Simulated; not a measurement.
# LaN (model cell, started as CsCl type): a soft mode frozen in, part 2 of 3

Which phase does LaN (model cell, started as CsCl type) fall into along its unstable mode, and how much energy does it gain?

DFT PBEsol, scalar-relativistic, plane waves, PAW.

So far, highest frequency on the path or at a solved wavevector (cm⁻¹): step 2 (the dispersion) 495. Also lowest frequency on the path (cm⁻¹): step 2 -287.

The structure was built from a prototype and need not be the compound's stable phase.

## 6. Relaxing from the distorted cell

Starting from the lowest point found, all atoms and the cell are let go, so that strain and other modes of the same symmetry can join in.

input.yaml reads:

```yaml
crystal:
  lattice:
    - [3.1239275038, 0.0, 0.0]
    - [0.0, 3.1239275038, 0.0]
    - [0.0, 0.0, 3.1239275038]
  atoms:
    - { symbol: La, position: [-0.005963678, 0.005963678, 0.005963678] }
    - { symbol: "N", position: [0.5591409647, 0.4408590353, 0.4408590353] }
kpoints:
  mp_grid: { grid: [12, 12, 12] }
hamiltonian:
  xc: pbesol
scf:
  occupations: { method: methfessel_paxton, width: 0.15 }
output:
  forces: true
  stress: true
  eigenvalues: true
relax:
  adjacent_minimum: "off"
  f_tol: 0.002
  max_steps: 120
  cell: { stress_tol: 0.03 }
```

Started as:

```sh
> dft run input.yaml --threads 4 --pin off --max-ram 7168MiB --backend cpu --events-out ev --progress --plain --runs-dir out
```

Numbers of over 12 decimals in the logs are rounded to 6 here.

Log:

```text
[...]
Crystal: 2 atoms, lattice volume = 30.486 Å³
Basis set: ecut = 420 eV, 619 PW (Γ), exchange–correlation on 48×48×48 points (8 copies of the dense FFT grid, shifted against one another)
Bands: 12, of which v1, the nominal top of the filled ones, is band 8 counted from 1 (7 counted from 0)
Symmetry: 6 space group operations
[...]
k-points: 189 of 1728 (time reversal used)
[...]
SCF iter   1: F=—  HF=-6541.548178 eV  |F-HF|=—  |Δ(HF+E_count)|=         —  Δρ=1.35e-2  dr2=4.85e-2  ethr=1.77e-3  ⟨swp⟩=3.7  Hψ=10009  notcnv=0
[...]
SCF iter   6: F=-6541.538894 eV  HF=-6541.538894 eV  |F-HF|=2.19e-10  |Δ(HF+E_count)|=   1.44e-7  S|Δr|=    0.00e0  Δρ=1.00e-5  dr2=1.38e-8  ethr=6.25e-10  ⟨swp⟩=6.3  Hψ=11096  notcnv=0
SCF 1 converged in 6 iterations: F = -6541.538894 eV  dr2 = 1.38e-8
[...]
relax step   1: F+E_penalty+E_count = -6541.53889426 eV  Δ(F+E_penalty+E_count) = +0.000e0 eV  max|allowed force component| = 2.122e-2 eV/Å  Δτ_max = 0.0000 Å  P = +4.455 GPa  Ω = 30.486 Å³  (6 SCF iters, dr2 threshold 1.00e-7 eV, accepted)
Crystal: 2 atoms, lattice volume = 33.291 Å³
Basis set: ecut = 420 eV, 643 PW (Γ), exchange–correlation on 48×48×48 points (8 copies of the dense FFT grid, shifted against one another)
[...]
SCF iter   6: F=-6541.543369 eV  HF=-6541.543369 eV  |F-HF|=1.01e-8  |Δ(HF+E_count)|=   5.59e-7  S|Δr|=    0.00e0  Δρ=1.26e-5  dr2=1.87e-8  ethr=1.25e-9  ⟨swp⟩=6.9  Hψ=13516  notcnv=0
SCF 2 converged in 6 iterations: F = -6541.543369 eV  dr2 = 1.87e-8
[...]
relax step   2: F+E_penalty+E_count = -6541.54336883 eV  Δ(F+E_penalty+E_count) = -4.475e-3 eV  max|allowed force component| = 1.639e-1 eV/Å  Δτ_max = 0.0417 Å  P = -5.089 GPa  Ω = 33.291 Å³  energy of the carried Pulay correction = -5.262e-3 eV  (6 SCF iters, dr2 threshold 2.00e-7 eV, accepted)
Crystal: 2 atoms, lattice volume = 32.424 Å³
Basis set: ecut = 420 eV, 631 PW (Γ), exchange–correlation on 48×48×48 points (8 copies of the dense FFT grid, shifted against one another)
[...]
SCF iter   5: F=-6541.571990 eV  HF=-6541.571990 eV  |F-HF|=1.25e-9  |Δ(HF+E_count)|=   9.13e-8  S|Δr|=    0.00e0  Δρ=2.03e-5  dr2=6.05e-8  ethr=1.25e-9  ⟨swp⟩=7.6  Hψ=14066  notcnv=0
SCF 3 converged in 5 iterations: F = -6541.571990 eV  dr2 = 6.05e-8
relax step   3: F+E_penalty+E_count = -6541.57198979 eV  Δ(F+E_penalty+E_count) = -2.862e-2 eV  max|allowed force component| = 8.158e-2 eV/Å  Δτ_max = 0.0037 Å  P = -1.793 GPa  Ω = 32.424 Å³  energy of the carried Pulay correction = -3.686e-3 eV  (5 SCF iters, dr2 threshold 2.00e-7 eV, accepted)
[... from here on, the SCF cycles and remarks between the steps are left out ...]
relax step   4: F+E_penalty+E_count = -6541.63544782 eV  Δ(F+E_penalty+E_count) = -6.346e-2 eV  max|allowed force component| = 3.151e-2 eV/Å  Δτ_max = 0.0446 Å  P = +1.753 GPa  Ω = 32.266 Å³  energy of the carried Pulay correction = -3.394e-3 eV  (7 SCF iters, dr2 threshold 2.00e-7 eV, accepted)
relax step   5: F+E_penalty+E_count = -6541.67837258 eV  Δ(F+E_penalty+E_count) = -4.292e-2 eV  max|allowed force component| = 1.772e-1 eV/Å  Δτ_max = 0.0435 Å  P = +5.079 GPa  Ω = 32.315 Å³  energy of the carried Pulay correction = -3.484e-3 eV  (7 SCF iters, dr2 threshold 2.00e-7 eV, accepted)
relax step   6: F+E_penalty+E_count = -6541.72412889 eV  Δ(F+E_penalty+E_count) = -4.576e-2 eV  max|allowed force component| = 1.746e-1 eV/Å  Δτ_max = 0.0332 Å  P = +2.882 GPa  Ω = 33.438 Å³  energy of the carried Pulay correction = -5.525e-3 eV  (7 SCF iters, dr2 threshold 2.00e-7 eV, accepted)
relax step   7: F+E_penalty+E_count = -6541.74905093 eV  Δ(F+E_penalty+E_count) = -2.492e-2 eV  max|allowed force component| = 1.592e-1 eV/Å  Δτ_max = 0.0172 Å  P = +0.523 GPa  Ω = 34.400 Å³  energy of the carried Pulay correction = -7.218e-3 eV  (6 SCF iters, dr2 threshold 2.00e-7 eV, accepted)
relax step   8: F+E_penalty+E_count = -6541.78717858 eV  Δ(F+E_penalty+E_count) = -3.813e-2 eV  max|allowed force component| = 1.944e-1 eV/Å  Δτ_max = 0.0408 Å  P = +0.773 GPa  Ω = 33.832 Å³  energy of the carried Pulay correction = -6.225e-3 eV  (6 SCF iters, dr2 threshold 2.00e-7 eV, accepted)
relax step   9: F+E_penalty+E_count = -6541.78328138 eV  Δ(F+E_penalty+E_count) = +3.897e-3 eV  max|allowed force component| = 2.682e-1 eV/Å  Δτ_max = 0.1949 Å  P = +5.652 GPa  Ω = 31.760 Å³  energy of the carried Pulay correction = -2.449e-3 eV  (8 SCF iters, dr2 threshold 2.00e-7 eV, rejected (line search))
relax step  10: F+E_penalty+E_count = -6541.84340437 eV  Δ(F+E_penalty+E_count) = -5.623e-2 eV  max|allowed force component| = 8.028e-2 eV/Å  Δτ_max = 0.0627 Å  P = -1.179 GPa  Ω = 33.721 Å³  energy of the carried Pulay correction = -6.029e-3 eV  (9 SCF iters, accepted)
relax step  11: F+E_penalty+E_count = -6541.86707507 eV  Δ(F+E_penalty+E_count) = -2.367e-2 eV  max|allowed force component| = 5.284e-3 eV/Å  Δτ_max = 0.0495 Å  P = +2.140 GPa  Ω = 32.833 Å³  energy of the carried Pulay correction = -4.435e-3 eV  (6 SCF iters, dr2 threshold 2.00e-7 eV, accepted)
relax step  12: F+E_penalty+E_count = -6541.87075461 eV  Δ(F+E_penalty+E_count) = -3.680e-3 eV  max|allowed force component| = 7.933e-3 eV/Å  Δτ_max = 0.0033 Å  P = +0.293 GPa  Ω = 33.300 Å³  energy of the carried Pulay correction = -5.279e-3 eV  (5 SCF iters, dr2 threshold 2.00e-7 eV, accepted)
relax step  13: F+E_penalty+E_count = -6541.87074894 eV  Δ(F+E_penalty+E_count) = +5.676e-6 eV  max|allowed force component| = 1.592e-3 eV/Å  Δτ_max = 0.0027 Å  P = -0.032 GPa  Ω = 33.362 Å³  energy of the carried Pulay correction = -5.389e-3 eV  (5 SCF iters, dr2 threshold 2.00e-7 eV, accepted)
relax step  14: F+E_penalty+E_count = -6541.87075856 eV  Δ(F+E_penalty+E_count) = -9.627e-6 eV  max|allowed force component| = 8.649e-5 eV/Å  Δτ_max = 0.0003 Å  P = +0.002 GPa  Ω = 33.357 Å³  energy of the carried Pulay correction = -5.381e-3 eV  (4 SCF iters, dr2 threshold 5.41e-9 eV, accepted)
relax step  15: F+E_penalty+E_count = -6542.04135104 eV  Δ(F+E_penalty+E_count) = -1.706e-1 eV  max|allowed force component| = 2.314e-2 eV/Å  Δτ_max = 0.0000 Å  P = +4.059 GPa  Ω = 33.357 Å³  stress off target by 1.08e1 GPa  SCF on the basis re-selected at this cell (its energy is not comparable with the rows above)  (8 SCF iters)
relax step  16: F+E_penalty+E_count = -6542.12170801 eV  Δ(F+E_penalty+E_count) = -8.036e-2 eV  max|allowed force component| = 1.634e-2 eV/Å  Δτ_max = 0.0240 Å  P = +3.962 GPa  Ω = 33.804 Å³  energy of the carried Pulay correction = -7.755e-4 eV  (6 SCF iters, dr2 threshold 2.00e-7 eV, accepted)
relax step  17: F+E_penalty+E_count = -6542.19438129 eV  Δ(F+E_penalty+E_count) = -7.267e-2 eV  max|allowed force component| = 3.512e-2 eV/Å  Δτ_max = 0.0154 Å  P = +2.571 GPa  Ω = 34.534 Å³  energy of the carried Pulay correction = -2.261e-3 eV  (6 SCF iters, dr2 threshold 2.00e-7 eV, accepted)
relax step  18: F+E_penalty+E_count = -6542.26687934 eV  Δ(F+E_penalty+E_count) = -7.250e-2 eV  max|allowed force component| = 2.787e-2 eV/Å  Δτ_max = 0.0285 Å  P = +2.237 GPa  Ω = 34.924 Å³  energy of the carried Pulay correction = -3.137e-3 eV  (6 SCF iters, dr2 threshold 2.00e-7 eV, accepted)
relax step  19: F+E_penalty+E_count = -6542.33409205 eV  Δ(F+E_penalty+E_count) = -6.721e-2 eV  max|allowed force component| = 1.175e-2 eV/Å  Δτ_max = 0.0277 Å  P = +1.920 GPa  Ω = 35.228 Å³  energy of the carried Pulay correction = -3.862e-3 eV  (6 SCF iters, dr2 threshold 2.00e-7 eV, accepted)
relax step  20: F+E_penalty+E_count = -6542.38621668 eV  Δ(F+E_penalty+E_count) = -5.212e-2 eV  max|allowed force component| = 2.151e-2 eV/Å  Δτ_max = 0.0157 Å  P = +1.595 GPa  Ω = 35.475 Å³  energy of the carried Pulay correction = -4.480e-3 eV  (6 SCF iters, dr2 threshold 2.00e-7 eV, accepted)
relax step  21: F+E_penalty+E_count = -6542.41077075 eV  Δ(F+E_penalty+E_count) = -2.455e-2 eV  max|allowed force component| = 1.811e-2 eV/Å  Δτ_max = 0.0204 Å  P = +0.067 GPa  Ω = 35.855 Å³  energy of the carried Pulay correction = -5.519e-3 eV  (6 SCF iters, dr2 threshold 2.00e-7 eV, accepted)
relax step  22: F+E_penalty+E_count = -6542.41186027 eV  Δ(F+E_penalty+E_count) = -1.090e-3 eV  max|allowed force component| = 7.054e-3 eV/Å  Δτ_max = 0.0045 Å  P = -0.152 GPa  Ω = 35.938 Å³  energy of the carried Pulay correction = -5.757e-3 eV  (5 SCF iters, dr2 threshold 2.00e-7 eV, accepted)
relax step  23: F+E_penalty+E_count = -6542.41203320 eV  Δ(F+E_penalty+E_count) = -1.729e-4 eV  max|allowed force component| = 5.676e-4 eV/Å  Δτ_max = 0.0018 Å  P = -0.048 GPa  Ω = 35.901 Å³  energy of the carried Pulay correction = -5.647e-3 eV  (5 SCF iters, dr2 threshold 6.98e-8 eV, accepted)
relax step  24: F+E_penalty+E_count = -6542.41208055 eV  Δ(F+E_penalty+E_count) = -4.735e-5 eV  max|allowed force component| = 1.912e-4 eV/Å  Δτ_max = 0.0003 Å  P = +0.005 GPa  Ω = 35.886 Å³  energy of the carried Pulay correction = -5.602e-3 eV  (4 SCF iters, dr2 threshold 6.70e-9 eV, accepted)
relax step  25: F+E_penalty+E_count = -6542.48480430 eV  Δ(F+E_penalty+E_count) = -7.272e-2 eV  max|allowed force component| = 7.066e-4 eV/Å  Δτ_max = 0.0000 Å  P = +1.664 GPa  Ω = 35.886 Å³  stress off target by 4.76e0 GPa  SCF on the basis re-selected at this cell (its energy is not comparable with the rows above)  (8 SCF iters)
relax step  26: F+E_penalty+E_count = -6542.50069933 eV  Δ(F+E_penalty+E_count) = -1.590e-2 eV  max|allowed force component| = 3.746e-3 eV/Å  Δτ_max = 0.0040 Å  P = +0.396 GPa  Ω = 36.295 Å³  energy of the carried Pulay correction = -6.920e-4 eV  (6 SCF iters, dr2 threshold 2.00e-7 eV, accepted)
relax step  27: F+E_penalty+E_count = -6542.50183387 eV  Δ(F+E_penalty+E_count) = -1.135e-3 eV  max|allowed force component| = 1.586e-3 eV/Å  Δτ_max = 0.0000 Å  P = +0.018 GPa  Ω = 36.424 Å³  energy of the carried Pulay correction = -9.232e-4 eV  (5 SCF iters, dr2 threshold 2.00e-7 eV, accepted)
relax step  28: F+E_penalty+E_count = -6542.50183414 eV  Δ(F+E_penalty+E_count) = -2.793e-7 eV  max|allowed force component| = 1.654e-4 eV/Å  Δτ_max = 0.0006 Å  P = +0.001 GPa  Ω = 36.432 Å³  energy of the carried Pulay correction = -9.366e-4 eV  (4 SCF iters, dr2 threshold 1.19e-8 eV, accepted)
relax step  29: F+E_penalty+E_count = -6542.50329515 eV  Δ(F+E_penalty+E_count) = -1.461e-3 eV  max|allowed force component| = 1.772e-4 eV/Å  Δτ_max = 0.0000 Å  P = +0.026 GPa  Ω = 36.432 Å³  stress off target by 1.34e-1 GPa  SCF on the basis re-selected at this cell (its energy is not comparable with the rows above)  (6 SCF iters)
relax step  30: F+E_penalty+E_count = -6542.50330110 eV  Δ(F+E_penalty+E_count) = -5.947e-6 eV  max|allowed force component| = 2.760e-4 eV/Å  Δτ_max = 0.0001 Å  P = +0.009 GPa  Ω = 36.439 Å³  energy of the carried Pulay correction = -1.060e-5 eV  (4 SCF iters, dr2 threshold 4.46e-8 eV, accepted)
[...]
SCF iter   4: F=-6542.503312 eV  HF=-6542.503312 eV  |F-HF|=0.00e0  |Δ(HF+E_count)|=  6.86e-10  S|Δr|=    0.00e0  Δρ=1.61e-7  dr2=5.05e-12  ethr=1.00e-12  ⟨swp⟩=5.0  Hψ=10494  notcnv=0
SCF 31 converged in 4 iterations: F = -6542.503312 eV  dr2 = 5.05e-12
relax step  31: F+E_penalty+E_count = -6542.50331237 eV  Δ(F+E_penalty+E_count) = -1.128e-5 eV  max|allowed force component| = 2.768e-4 eV/Å  Δτ_max = 0.0000 Å  P = +0.009 GPa  Ω = 36.439 Å³  stress off target by 1.12e-2 GPa  SCF on the basis re-selected at this cell (its energy is not comparable with the rows above)  (4 SCF iters)
[...]
SCF converged after 4 iterations
[...]
Free energy (F): -6542.503312 eV
[...]
Internal energy: -6542.503333 eV  (E = F + TS)
E sigma→0 (E₀):  -6542.503317 eV
Entropy (-TS):   0.000020 eV (0.010 meV/atom)
Fermi energy:    12.251610 eV
[...]
--- Forces (eV/Å), atoms counted from 1 ---
  atom   1  La     0.00027670    -0.00027670    -0.00027670
  atom   2  N     -0.00027684     0.00027684     0.00027684
  max |Σ_I F_I| component: 1.46e-7 eV/Å
--- Stress (GPa, compression-positive) ---
        0.009477      -0.000884      -0.000884
       -0.000884       0.009477       0.000884
       -0.000884       0.000884       0.009477
  P = ⅓ Tr σ = 0.0095 GPa (0.095 kbar)
--- Band table (eV; the first three rows and the last of 189) ---
  k-point 0: bands = [... 4 lower, 0.0415, 11.0346, 11.1360, 11.1360, 14.6288, 14.6288, 14.8020, 14.9032]
  k-point 1: bands = [... 4 lower, 0.2847, 10.7148, 11.0179, 11.1453, 14.2965, 14.6953, 14.8291, 15.2746]
  k-point 2: bands = [... 4 lower, 0.7808, 10.1674, 10.7163, 10.9134, 14.0602, 14.8897, 14.9685, 15.6455]
  k-point 188: bands = [... 4 lower, 1.8240, 8.6947, 9.5720, 9.5720, 15.0074, 15.4590, 15.4590, 15.9784]
--- Relaxed structure (27 steps of the walk, 26 accepted, 4 SCFs on fresh bases) ---
  F+E_penalty+E_count = -6542.50331237 eV   max|allowed force component| = 2.768e-4 eV/Å   (the final SCF, on the basis selected at the relaxed cell)
  cell:  # Å, volume = 36.4385 Å³
    - [3.506282, -0.871676, -0.871676]
    - [-0.871676, 3.506282, 0.871676]
    - [-0.871676, 0.871676, 3.506282]
  atoms:
    - { symbol: La, position: [0.012699, -0.012699, -0.012699] }
    - { symbol: N, position: [0.540479, 0.459521, 0.459521] }
```

The job ended after 2.5 min (4 threads of Arm Neoverse N1, shared host; peak memory 0.45 GiB; 9.7 min of CPU time).

The steps of the relaxation (22 of 31):

```csv
step,energy less that of the first step (eV),largest force component (eV/Å),pressure (GPa),volume (Å³)
1,0.0000,0.0212,4.45,30.49
2,-0.0045,0.1638,-5.09,33.29
4,-0.0966,0.0315,1.75,32.27
5,-0.1395,0.1772,5.08,32.31
7,-0.2102,0.1592,0.52,34.40
8,-0.2483,0.1944,0.77,33.83
10,-0.3045,0.0803,-1.18,33.72
11,-0.3282,0.0053,2.14,32.83
12,-0.3319,0.0079,0.29,33.30
14,-0.3319,0.0001,0.00,33.36
15*,-0.5025,0.0231,4.06,33.36
17,-0.6555,0.0351,2.57,34.53
18,-0.7280,0.0279,2.24,34.92
20,-0.8473,0.0215,1.60,35.48
21,-0.8719,0.0181,0.07,35.85
22,-0.8730,0.0071,-0.15,35.94
24,-0.8732,0.0002,0.00,35.89
25*,-0.9459,0.0007,1.66,35.89
27,-0.9629,0.0016,0.02,36.42
28,-0.9629,0.0002,0.00,36.43
30,-0.9644,0.0003,0.01,36.44
31*,-0.9644,0.0003,0.01,36.44
```

Relaxation steps marked * repeat the geometry before them on a plane-wave basis chosen anew for their cell, so energy and pressure can jump there. Other such steps can lie between the rows shown. Relaxation step 9 was tried and not accepted.

Forces are held to the 6 operations that the run works with; a distortion that breaks them can't arise in this run.

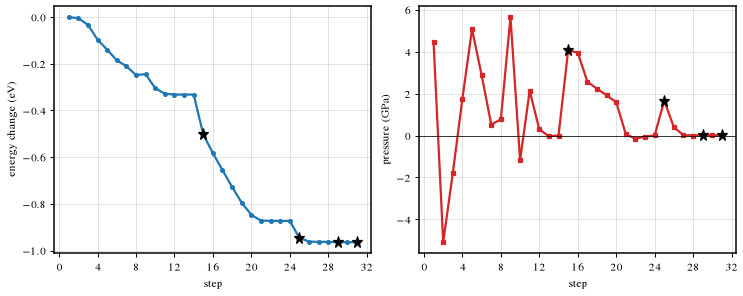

Energy and pressure along the relaxation. Stars mark steps on a basis chosen anew.

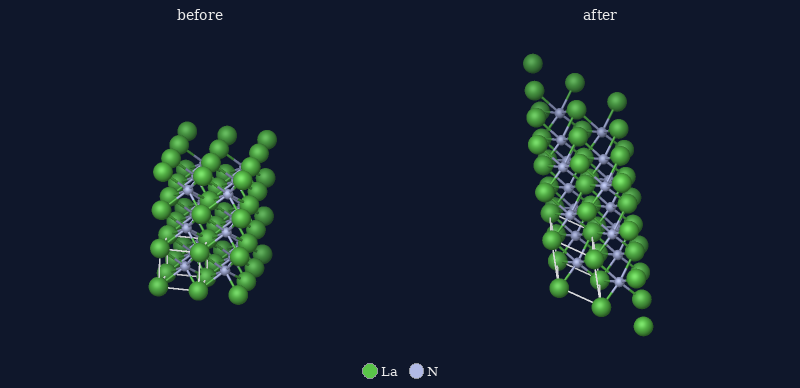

Before and after, at one scale. Bonds to atoms that aren't drawn are left out.

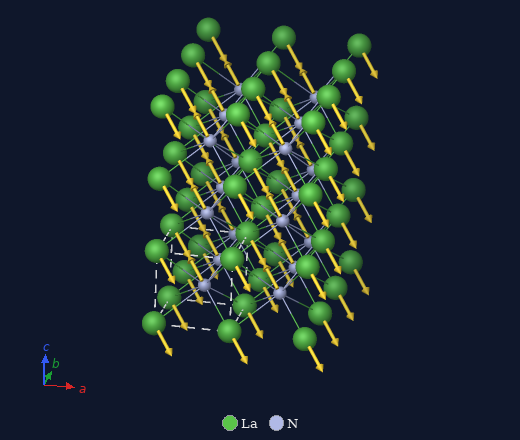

Displacements in the relaxation, exaggerated, measured against the changing cell; the longest in the cell stands for 0.17 Å. Bonds to atoms that aren't drawn are left out. 2×3×3 cells are drawn. Some periodic images of atoms are drawn too.

```csv
cell as run,before,after,change
a (Å),3.124,3.717,+19.0 %
b (Å),3.124,3.717,+19.0 %
c (Å),3.124,3.717,+19.0 %
α (°),90.00,60.16,-33.2 %
β (°),90.00,119.84,+33.2 %
γ (°),90.00,119.84,+33.2 %
volume (Å³/atom),15.24,18.22,+19.5 %
```

The atoms that moved most (Å, as changes of fractional coordinates times the final cell):

```csv
atom,dx,dy,dz,length
La1,0.098,-0.098,-0.098,0.170
N2,-0.098,0.098,0.098,0.170
```

Final coordinates:

```xyz
2
Lattice="3.5063 -0.8717 -0.8717 -0.8717 3.5063 0.8717 -0.8717 0.8717 3.5063" Properties=species:S:1:pos:R:3 pbc="T T T"
La    0.0667   -0.0667   -0.0667
N     1.0940    1.5406    1.5406
```

Numbers from this step:

```
pressure          : 0.009477 GPa
volume per atom   : 18.22 Å³
gap on the k-mesh : 0.6950 eV
```

The distorted start has space group R3m; the relaxation ends in R3m.

## 7. The new phase in its own primitive cell

The relaxed structure is symmetrised, reduced to its primitive cell and relaxed tightly, as its phonons need.

input.yaml reads:

```yaml
crystal:
  lattice:
    - [1.8629480713, 1.0755735704, 3.0308777052]
    - [-1.8629480713, 1.0755735704, 3.0308777052]
    - [0.0, -2.1511471409, 3.0308777052]
  atoms:
    - { symbol: La, position: [0.0126987069, 0.0126987069, 0.0126987069] }
    - { symbol: "N", position: [0.5404785798, 0.5404785798, 0.5404785798] }
kpoints:
  mp_grid: { grid: [9, 9, 9] }
hamiltonian:
  xc: pbesol
scf:
  occupations: { method: fixed }
output:
  forces: true
  stress: true
  eigenvalues: true
relax:
  adjacent_minimum: "off"
  f_tol: 0.001
  max_steps: 60
  cell: { stress_tol: 0.01 }
```

Log:

```text
[...]
Crystal: 2 atoms, lattice volume = 36.439 Å³
Basis set: ecut = 420 eV, 725 PW (Γ), exchange–correlation on 50×50×50 points (8 copies of the dense FFT grid, shifted against one another)
Bands: 12, of which v1, the nominal top of the filled ones, is band 8 counted from 1 (7 counted from 0)
Symmetry: 6 space group operations
[...]
k-points: 85 of 729 (time reversal used)
[...]
k-point 84: bands = [... 4 lower, 1.6591, 8.9138, 9.6982, 9.9350, 14.9350, 15.3709, 15.4404, 15.9027]
--- Relaxed structure (3 steps of the walk, 2 accepted, 1 SCFs on fresh bases) ---
[...]
cell:  # Å, volume = 36.4416 Å³
    - [1.862982, 1.075593, 3.031021]
    - [-1.862982, 1.075593, 3.031021]
    - [0, -2.151187, 3.031021]
  atoms:
    - { symbol: La, position: [0.012695, 0.012695, 0.012695] }
    - { symbol: N, position: [0.540483, 0.540483, 0.540483] }
[key lines of the parts left out:]
SCF converged after 5 iterations
Free energy (F): -6542.503187 eV
Fermi energy:    11.856698 eV
P = ⅓ Tr σ = 0.0002 GPa (0.002 kbar)
```

Run time: 8.9 s. Hardware: 4 threads; peak memory 0.39 GiB; 33 s of CPU time.

Little changed from the start: no atom moved by 0.005 Å and no cell edge by 0.1 %.

Numbers from this step:

- pressure: 1.55e-4 GPa
- gap on the k-mesh: 0.7746 eV
- direct gap on mesh: 0.8001 eV

The largest force component left is 0.13 meV/Å and the pressure is 0.000 GPa, within the tolerances set. The cell now holds 18.22 Å³/atom.

(Continued in part 3 of 3.)

[Logs are printed without paths, hosts, clocks, repeated set-up lines and the standing remarks that a program may print on its own settings, such as how far it seeks lower states.]

[Hosts, paths, dates, database ids (printed as entryN), source tags and the programs' standing remarks are cut or masked in the printed files.]
